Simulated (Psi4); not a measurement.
# doublet [ZnCl2]−: levels of theory compared

Aim: a comparison of 3 runs (UHF/def2-SVPD, UMP2/def2-SVPD, UCCSD/def2-SVPD) of doublet [ZnCl2]−. 

The calculation is run with Psi4 1.11.

**1. Starting point**

[ZnCl2]−: 3 atoms, total charge -1, spin state doublet. SMILES of the parent species: `[Cl][Zn][Cl]`. Geometry: a GFN2-xTB relaxation, a rough one for these elements and not checked as a minimum. That shape belongs to the parent species and isn't relaxed for this state.

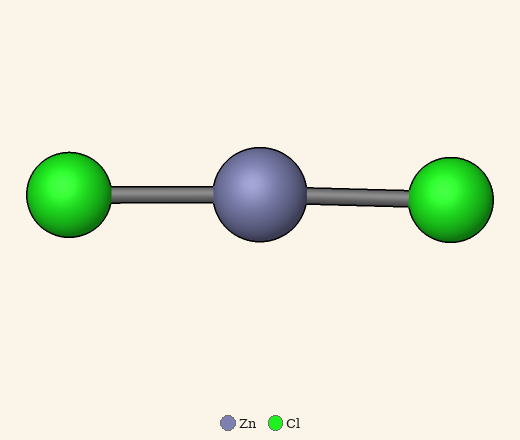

Viewed from a chosen angle; zinc blue, chlorine green.

**2. A single-point energy at UHF/def2-SVPD (run 1)**

input.json

```json
{
  "schema_name": "qcschema_input",
  "schema_version": 1,
  "molecule": {
    "schema_name": "qcschema_molecule",
    "schema_version": 2,
    "symbols": ["Zn", "Cl", "Cl"],
    "geometry": [-0.03817247, -0.02199641, 0.00018897, -0.01390838, -0.02983878, 4.05270665, 0.05208085, 0.05183519, -4.05289562],
    "molecular_charge": -1,
    "molecular_multiplicity": 2,
    "fix_symmetry": "c1",
    "fix_com": true,
    "fix_orientation": true
  },
  "driver": "energy",
  "model": {
    "method": "scf",
    "basis": "def2-SVPD"
  },
  "keywords": {
    "reference": "uhf",
    "puream": true,
    "e_convergence": 1e-09,
    "d_convergence": 1e-08,
    "scf_type": "pk",
    "maxiter": 200
  }
}
```

Run with:

```console
$ psi4 --qcschema input.json -n 1 --memory 1600MB
```

stdout:

```text
[...]
  Running in c1 symmetry.
[...]
  Nuclear repulsion =  287.274611556098080
[...]
  Multiplicity = 2
[...]
  Nalpha       = 33
  Nbeta        = 32
[...]
    Number of basis functions: 88
[...]
   @UHF iter   1: -2694.64261896416019   -2.30168e+00   2.45943e-02 ADIIS/DIIS
[...]
   @UHF iter  17: -2696.40373734524155   -6.36646e-12   3.27706e-09 DIIS
[...]
   @S^2 Observed:                7.539835087E-01
[...]
    Orbital Energies [Eh]
    ---------------------
    Alpha Occupied:
       1A   -353.162942     2A   -104.599435     3A   -104.599315
       4A    -44.232010     5A    -38.808473     6A    -38.808464
       7A    -38.807171     8A    -10.361665     9A    -10.361545
      10A     -7.836625    11A     -7.836505    12A     -7.833153
      13A     -7.833145    14A     -7.833036    15A     -7.833028
      16A     -5.521636    17A     -3.728641    18A     -3.728033
      19A     -3.728001    20A     -0.898321    21A     -0.883908
      22A     -0.675336    23A     -0.670980    24A     -0.670917
      25A     -0.670759    26A     -0.670759    27A     -0.347522
      28A     -0.322992    29A     -0.286432    30A     -0.286359
      31A     -0.272204    32A     -0.272146    33A      0.000674
[...]
  @UHF Final Energy: -2696.40373734524155
   => Energetics <=
    Nuclear Repulsion Energy =            287.2746115560980797
    One-Electron Energy =               -4338.7249406086311865
    Two-Electron Energy =                1355.0465917072915545
    Total Energy =                      -2696.4037373452415522
  UHF NO Occupations:
  HONO-2 :   31  A 1.9994714
  HONO-1 :   32  A 1.9993878
[...]
 Multipole Moments:
 ------------------------------------------------------------------------------------
     Multipole            Electronic (a.u.)      Nuclear  (a.u.)        Total (a.u.)
 ------------------------------------------------------------------------------------
 L = 1.  Multiply by 2.5417464519 to convert [e a0] to [Debye]
 Dipole X            :          0.7634399           -0.4962421            0.2671977
 Dipole Y            :          0.4398847           -0.2859533            0.1539314
 Dipole Z            :          0.0032737            0.0024566            0.0057303
 Magnitude           :                                                    0.3084191
[...]
```

The result, in JSON:

```text
{
 "driver": "energy",
 "model": {
  "method": "scf",
  "basis": "def2-SVPD"
 },
 "success": true,
 "return_result": -2696.4037373452416,
 "properties": {
  "calcinfo_nbasis": 88,
  "calcinfo_nmo": 88,
  "calcinfo_nalpha": 33,
  "calcinfo_nbeta": 32,
  "calcinfo_natom": 3,
  "nuclear_repulsion_energy": 287.2746115560981,
  "return_energy": -2696.4037373452416,
  "scf_one_electron_energy": -4338.724940608631,
  "scf_two_electron_energy": 1355.0465917072916,
  "scf_dipole_moment": [0.2671977483473936, 0.15393138964526687, 0.005730348342135372],
  "scf_total_energy": -2696.4037373452416,
  "scf_iterations": 17
 }
}
```

It took 2.6 s on 1 thread of AMD EPYC 9R45 (Zen 5), shared host; peak memory 0.32 GiB.

**3. The energy at UMP2/def2-SVPD (run 2)**

run.py

```python
import psi4

psi4.set_memory('1600 MB')
psi4.set_num_threads(1)
psi4.core.set_output_file('output.dat', False)

molecule = psi4.geometry("""
-1 2
Zn    -0.020200    -0.011640     0.000100
Cl    -0.007360    -0.015790     2.144600
Cl     0.027560     0.027430    -2.144700
units angstrom
symmetry c1
no_reorient
no_com
""")

psi4.set_options({
    'basis': 'def2-SVPD',
    'reference': 'uhf',
    'puream': True,
    'e_convergence': 1e-09,
    'd_convergence': 1e-08,
    'scf_type': 'pk',
    'num_frozen_docc': 15,
    'mp2_type': 'conv',
    'maxiter': 200,
})

e = psi4.energy('mp2')
print(f'total energy {e:.8f} hartree = {e * 27.211386:.5f} eV')
for k, v in sorted(psi4.core.scalar_variables().items()):
    print(f'{k:45s} {v:18.10f}')
```

Run with:

```console
$ python run.py
```

output.dat:

```text
[...]
  Running in c1 symmetry.
[...]
  Nuclear repulsion =  287.274611560907999
[...]
  Multiplicity = 2
[...]
  Nalpha       = 33
  Nbeta        = 32
[...]
    Number of basis functions: 88
[...]
   @UHF iter   1: -2694.64261893648427   -2.30168e+00   2.45943e-02 DIIS/ADIIS
[...]
   @UHF iter  17: -2696.40373734522063   -5.91172e-12   3.27706e-09 DIIS
[...]
   @S^2 Observed:                7.539835087E-01
[...]
    Orbital Energies [Eh]
    ---------------------
    Alpha Occupied:
       1A   -353.162942     2A   -104.599435     3A   -104.599315
       4A    -44.232010     5A    -38.808473     6A    -38.808464
       7A    -38.807171     8A    -10.361665     9A    -10.361545
      10A     -7.836625    11A     -7.836505    12A     -7.833153
      13A     -7.833145    14A     -7.833036    15A     -7.833028
      16A     -5.521636    17A     -3.728641    18A     -3.728033
      19A     -3.728001    20A     -0.898321    21A     -0.883908
      22A     -0.675336    23A     -0.670980    24A     -0.670917
      25A     -0.670759    26A     -0.670759    27A     -0.347522
      28A     -0.322992    29A     -0.286432    30A     -0.286359
      31A     -0.272204    32A     -0.272146    33A      0.000674
[...]
  @UHF Final Energy: -2696.40373734522063
   => Energetics <=
    Nuclear Repulsion Energy =            287.2746115609079993
    One-Electron Energy =               -4338.7249406178561912
    Two-Electron Energy =                1355.0465917117276149
    Total Energy =                      -2696.4037373452206339
  UHF NO Occupations:
  HONO-2 :   31  A 1.9994714
  HONO-1 :   32  A 1.9993878
[...]
 Multipole Moments:
 ------------------------------------------------------------------------------------
     Multipole            Electronic (a.u.)      Nuclear  (a.u.)        Total (a.u.)
 ------------------------------------------------------------------------------------
 L = 1.  Multiply by 2.5417464519 to convert [e a0] to [Debye]
 Dipole X            :          0.7634398           -0.4962421            0.2671977
 Dipole Y            :          0.4398848           -0.2859534            0.1539314
 Dipole Z            :          0.0032737            0.0024566            0.0057304
 Magnitude           :                                                    0.3084191
[...]
	SCS-MP2 Total Energy (a.u.)        : -2697.02269408636676
	SOS-MP2 Total Energy (a.u.)        : -2696.94892652365115
	SCSN-MP2 Total Energy (a.u.)       : -2696.79323007636003
[...]
	SOS-PI-MP2 Total Energy (a.u.)     : -2697.03979138672275
[...]
	MP2 Total Energy (a.u.)            : -2697.07936434872681
[...]
```

Standard output:

```text
total energy -2697.07936435 hartree = -73391.26766 eV
CURRENT CORRELATION ENERGY                         -0.6756270035
CURRENT ENERGY                                  -2697.0793643487
CURRENT REFERENCE ENERGY                        -2696.4037373452
DD SOLVATION ENERGY                                 0.0000000000
HF KINETIC ENERGY                                2696.0593722390
HF POTENTIAL ENERGY                             -5392.4631095842
HF TOTAL ENERGY                                 -2696.4037373452
HF VIRIAL RATIO                                     2.0001277291
MP2 CORRELATION ENERGY                             -0.6756270035
MP2 DOUBLES ENERGY                                 -0.6756270035
MP2 OPPOSITE-SPIN CORRELATION ENERGY               -0.4543243154
MP2 SAME-SPIN CORRELATION ENERGY                   -0.2213026881
MP2 SINGLES ENERGY                                  0.0000000000
MP2 TOTAL ENERGY                                -2697.0793643487
NUCLEAR REPULSION ENERGY                          287.2746115609
ONE-ELECTRON ENERGY                             -4338.7249406179
PCM POLARIZATION ENERGY                             0.0000000000
PE ENERGY                                           0.0000000000
SCF ITERATION ENERGY                            -2696.4037373452
SCF ITERATIONS                                     17.0000000000
SCF TOTAL ENERGY                                -2696.4037373452
SCS(N)-MP2 CORRELATION ENERGY                      -0.3894927311
SCS(N)-MP2 TOTAL ENERGY                         -2696.7932300764
SCS-MP2 CORRELATION ENERGY                         -0.6189567411
SCS-MP2 TOTAL ENERGY                            -2697.0226940864
SCS-MP2-VDW CORRELATION ENERGY                     -0.6921864677
SCS-MP2-VDW TOTAL ENERGY                        -2697.0959238130
SOS-MP2 CORRELATION ENERGY                         -0.5451891784
SOS-MP2 TOTAL ENERGY                            -2696.9489265237
SOS-PI-MP2 CORRELATION ENERGY                      -0.6360540415
SOS-PI-MP2 TOTAL ENERGY                         -2697.0397913867
TWO-ELECTRON ENERGY                              1355.0465917117
```

It took 4.5 s on 1 thread of AMD EPYC 9R45 (Zen 5), shared host; peak memory 0.44 GiB.

**4. A single-point energy at UCCSD/def2-SVPD (run 3)**

input.in

```
memory 1.6 GB

molecule mol {
  -1 2
  Zn    -0.03817247    -0.02199641     0.00018897
  Cl    -0.01390838    -0.02983878     4.05270665
  Cl     0.05208085     0.05183519    -4.05289562
  units au
  symmetry c1
}

set basis def2-SVPD
set reference uhf
set puream true
set e_convergence 1e-09
set d_convergence 1e-08
set scf_type pk
set num_frozen_docc 15
set maxiter 200

E, wfn = energy('ccsd', return_wfn=True)
```

Run with:

```console
$ psi4 -i input.in -o input.out -n 1
```

input.out:

```text
[...]
  Running in c1 symmetry.
[...]
  Nuclear repulsion =  287.274611556098080
[...]
  Multiplicity = 2
[...]
  Nalpha       = 33
  Nbeta        = 32
[...]
    Number of basis functions: 88
[...]
   @UHF iter   1: -2694.64261891467959   -2.30167e+00   2.45943e-02 DIIS/ADIIS
[...]
   @UHF iter  17: -2696.40373734523700   -9.09495e-13   3.27706e-09 DIIS
[...]
   @S^2 Observed:                7.539835087E-01
[...]
    Orbital Energies [Eh]
    ---------------------
    Alpha Occupied:
       1A   -353.162942     2A   -104.599435     3A   -104.599315
       4A    -44.232010     5A    -38.808473     6A    -38.808464
       7A    -38.807171     8A    -10.361665     9A    -10.361545
      10A     -7.836625    11A     -7.836505    12A     -7.833153
      13A     -7.833145    14A     -7.833036    15A     -7.833028
      16A     -5.521636    17A     -3.728641    18A     -3.728033
      19A     -3.728001    20A     -0.898321    21A     -0.883908
      22A     -0.675336    23A     -0.670980    24A     -0.670917
      25A     -0.670759    26A     -0.670759    27A     -0.347522
      28A     -0.322992    29A     -0.286432    30A     -0.286359
      31A     -0.272204    32A     -0.272146    33A      0.000674
[...]
  @UHF Final Energy: -2696.40373734523700
   => Energetics <=
    Nuclear Repulsion Energy =            287.2746115560980797
    One-Electron Energy =               -4338.7249406086357340
    Two-Electron Energy =                1355.0465917073004221
    Total Energy =                      -2696.4037373452374595
  UHF NO Occupations:
  HONO-2 :   31  A 1.9994714
  HONO-1 :   32  A 1.9993878
[...]
 Multipole Moments:
 ------------------------------------------------------------------------------------
     Multipole            Electronic (a.u.)      Nuclear  (a.u.)        Total (a.u.)
 ------------------------------------------------------------------------------------
 L = 1.  Multiply by 2.5417464519 to convert [e a0] to [Debye]
 Dipole X            :         -0.2615833           -0.0372515           -0.2988348
 Dipole Y            :          0.0059311           -0.0001598            0.0057713
 Dipole Z            :          0.0000000            0.0000000            0.0000000
 Magnitude           :                                                    0.2988906
[...]
      * MP2 total energy                      = -2697.079364348724994
[...]
      * CCSD total energy                     = -2697.073700189501324
[...]
```

Wall time 57 s (1 thread of AMD EPYC 9R45 (Zen 5), shared host); peak memory 0.53 GiB.

**5. All runs side by side**

```csv
run,level,frozen core orbitals,mp2 type,energy (Eh),HOMO energy (eV),LUMO energy (eV),⟨S²⟩,wall time
1,UHF/def2-SVPD,0,–,-2696.403737,0.02,5.16,0.754,2.6 s
2,UMP2/def2-SVPD,15,conv,-2697.079364,0.02,5.16,0.754,4.5 s
3,UCCSD/def2-SVPD,15,–,-2697.073700,0.02,5.16,0.754,57 s
```

**6. Outcome**

| quantity | value |
| --- | --- |
| run 3: total energy | -2697.07370 Eh |
| run 3: HOMO energy (Hartree–Fock orbitals) (highest over α and β) | 0.02 eV |
| run 3: LUMO energy (Hartree–Fock orbitals) (lowest over α and β) | 5.16 eV |
| run 3: correlation energy (15 core orbitals frozen) | -670.0 mEh |
| run 3: ⟨S²⟩ of the reference determinant | 0.754 |
| run 3: T1 diagnostic | 0.021 |

In words: Below the UHF energy at the same shape and in the same basis (def2-SVPD): UMP2 -675.6 mEh; UCCSD -670.0 mEh. In runs 1, 2, 3 the HOMO lies above zero, so the outermost electron may be held by the basis alone. All runs together took 64 s, the longest 57 s.
